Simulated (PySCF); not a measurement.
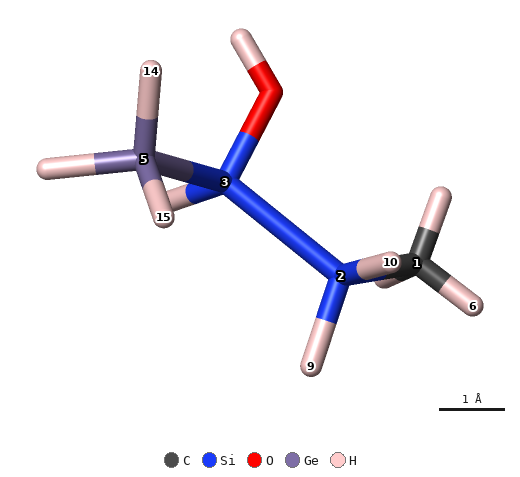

Figure 1. The structure as given in the input (stick view, seen at a tilt; atoms are numbered from 1 in the order of the input). Sticks mark near contacts.

**Run report: CH₁₀GeOSi₂, NMR shielding calculation**

CH₁₀GeOSi₂, computed with GIAO PBE0/pcSseg-1 NMR shielding, non-relativistic, gas phase (PySCF 2.14.0).

The geometry comes from this level: GFN2-xTB, NEB image 0 of 0 to 8. It belongs to a series of runs on one base structure; here: NEB image 0 of 0 to 8. Figures and captions count atoms from 1; the log counts them from 0 in places.

**Input**
```
{"job": {"kind": "nmr", "xc": "PBE0", "basis": "pcSseg-1", "pop": false}, "charge": 0, "multiplicity": 1}
C     -2.754900    -0.309000     0.008000
Si    -1.214500     0.779300    -0.211800
Si     0.694900    -0.528900    -0.211400
O      0.431100    -1.536100     1.046900
Ge     2.724800     0.614000     0.119100
H     -3.668400     0.278100     0.024900
H     -2.839600    -1.028400    -0.801800
H     -2.703200    -0.868700     0.937500
H     -1.342000     1.513300    -1.482400
H     -1.217900     1.801100     0.849100
H      0.905600    -1.365600    -1.409300
H      1.084400    -2.160900     1.351500
H      3.831900     0.336100    -0.861600
H      3.418900     0.371500     1.435800
H      2.644500     2.112200     0.075200
```

The first line tells a small driver script what to run in PySCF; the rest is the geometry in Å.

Launch command:
```bash
OMP_NUM_THREADS=1 python <driver script> task.json out
```

**The program's output**
```
coarse grid: 55320 points
cycle   1  E = -2774.3323799628  dE = -4.653e-01  |g| = 1.110e+00  |ddm| = 3.481e+00
cycle   2  E = -2774.1317649545  dE =  2.006e-01  |g| = 1.458e+00  |ddm| = 2.011e+00
cycle   3  E = -2774.4639139160  dE = -3.321e-01  |g| = 2.288e-01  |ddm| = 1.628e+00
cycle   4  E = -2774.4729826902  dE = -9.069e-03  |g| = 6.279e-02  |ddm| = 2.309e-01
cycle   5  E = -2774.4734110137  dE = -4.283e-04  |g| = 1.096e-02  |ddm| = 5.028e-02
cycle   6  E = -2774.4734378153  dE = -2.680e-05  |g| = 1.956e-03  |ddm| = 1.568e-02
cycle   7  E = -2774.4734389390  dE = -1.124e-06  |g| = 6.336e-04  |ddm| = 3.101e-03
final grid: 113032 points
cycle   8  E = -2774.4734257487  dE = -2.538e-08  |g| = 7.031e-04  |ddm| = 1.756e-03
cycle   9  E = -2774.4734256993  dE =  4.947e-08  |g| = 8.558e-04  |ddm| = 1.293e-03
cycle  10  E = -2774.4734258517  dE = -1.525e-07  |g| = 4.758e-05  |ddm| = 6.954e-04
cycle  11  E = -2774.4734258521  dE = -4.147e-10  |g| = 1.287e-05  |ddm| = 4.801e-05
```

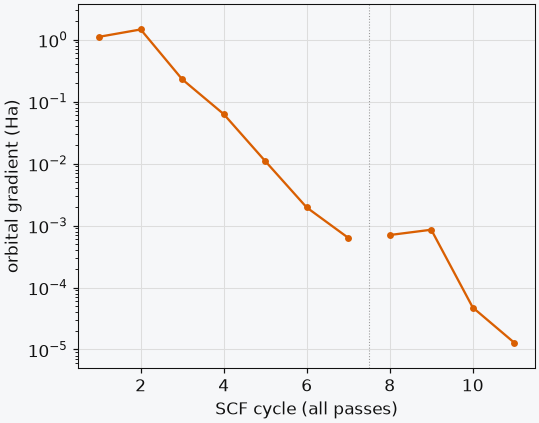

Figure 2. Convergence of the self-consistent field: orbital gradient against the SCF cycle. The dotted line marks the change from a coarse to the final integration grid. The first 7 cycles use a coarse grid, the final grid takes over at cycle 8, and the field converges after 11 cycles in all.

```
converged SCF energy = -2774.4734258521

GIAO shielding tensors (ppm)
atom      isotropic    diamagn.    paramagn.     s11        s22        s33       span
  0 C      197.098     251.964     -54.866    190.907    198.446    201.942     11.036
  1 Si     424.713     880.805    -456.093    393.703    410.832    469.603     75.900
  2 Si     362.758     878.598    -515.840    284.568    335.108    468.599    184.031
  3 O      336.596     388.520     -51.925    278.212    348.217    383.358    105.146
  4 Ge    1719.564    2757.742   -1038.178   1670.433   1714.872   1773.387    102.954
  5 H       31.267      27.973       3.294     26.146     27.957     39.698     13.552
  6 H       31.510      30.121       1.389     26.657     28.981     38.893     12.236
  7 H       31.112      30.524       0.588     25.860     29.626     37.850     11.989
  8 H       27.871      29.872      -2.001     24.255     26.534     32.823      8.567
  9 H       27.592      30.181      -2.589     23.699     26.689     32.389      8.691
 10 H       25.502      28.916      -3.415     22.563     24.493     29.449      6.886
 11 H       31.460      31.108       0.352     22.374     26.754     45.252     22.877
 12 H       28.543      29.375      -0.831     22.021     22.810     40.800     18.779
 13 H       28.576      29.624      -1.048     22.355     23.049     40.326     17.971
 14 H       28.691      29.883      -1.192     21.804     23.891     40.378     18.574
```

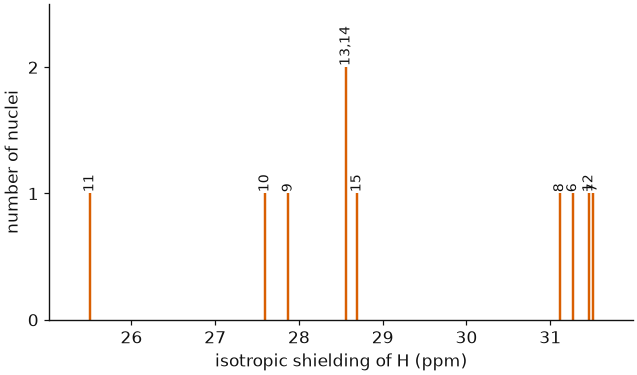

Figure 3. Isotropic shieldings of the hydrogen nuclei in this fixed geometry, labelled by atom number; shielding grows to the right, so chemical shift grows to the left. The least shielded is H11 (25.5 ppm), the most shielded H7 (31.5 ppm).

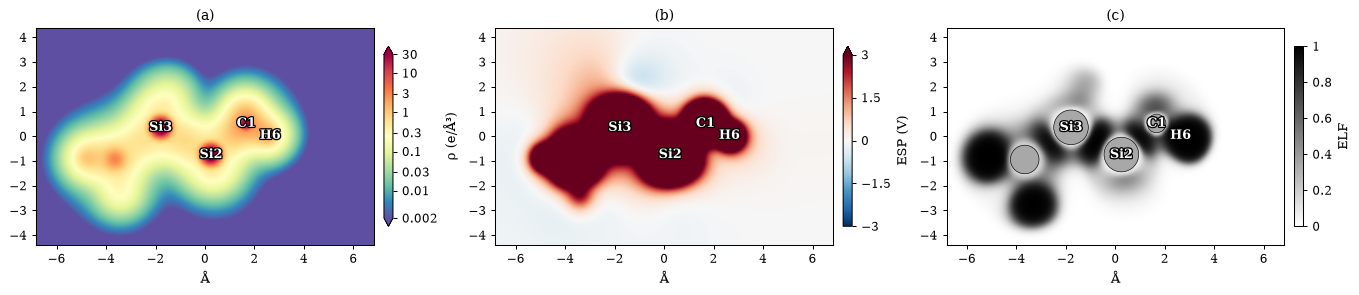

Figure 4. (a) total electron density; (b) molecular electrostatic potential; (c) ELF on the plane of atoms C1, Si2 and Si3. Grey discs, where drawn, cover atomic cores. Atoms in the plane: C, Si and H. C–Si (1.90 Å): ρ at the midpoint is about 0.9 e/Å³; the ELF peaks at about 0.95 between the atoms, which marks a shared electron pair.

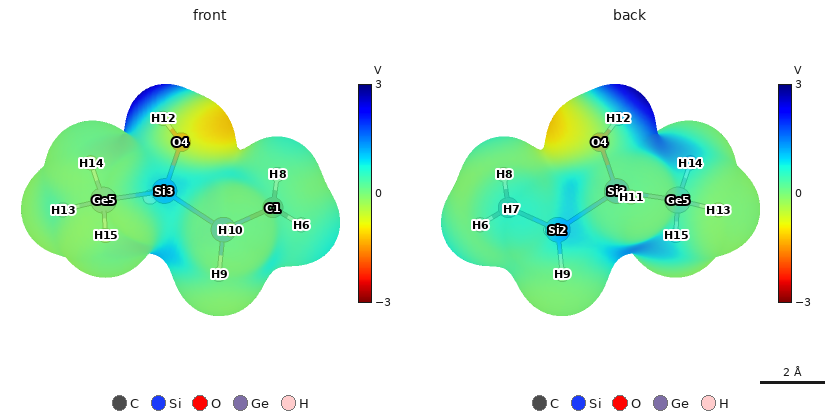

Figure 5. The molecular electrostatic potential painted on the density surface at 0.002 e/bohr³, seen at a tilt and from behind; the colour scale runs from red (negative) to blue (positive).

**Results in brief**

```json
{"quantity": "outcome", "value": "converged"}
{"quantity": "total energy", "value": "−2774.473426 hartree"}
{"quantity": "HOMO", "value": "−7.76 eV"}
{"quantity": "LUMO", "value": "−0.74 eV"}
{"quantity": "dipole moment", "value": "1.31 D"}
{"quantity": "isotropic shielding, C", "value": "197.1 ppm"}
{"quantity": "isotropic shielding, Si", "value": "362.8 to 424.7 ppm"}
{"quantity": "isotropic shielding, O", "value": "336.6 ppm"}
{"quantity": "isotropic shielding, Ge", "value": "1719.6 ppm"}
{"quantity": "isotropic shielding, H", "value": "25.5 to 31.5 ppm"}
{"quantity": "hardware", "value": "1 CPU thread, shared host"}
{"quantity": "wall time", "value": "56 s"}
{"quantity": "peak memory", "value": "0.85 GiB"}
```

Spin–orbit coupling is left out, which matters for the heavy atoms.

Hardware used: one thread of Intel Xeon Platinum 8488C. The machine was shared with other jobs.
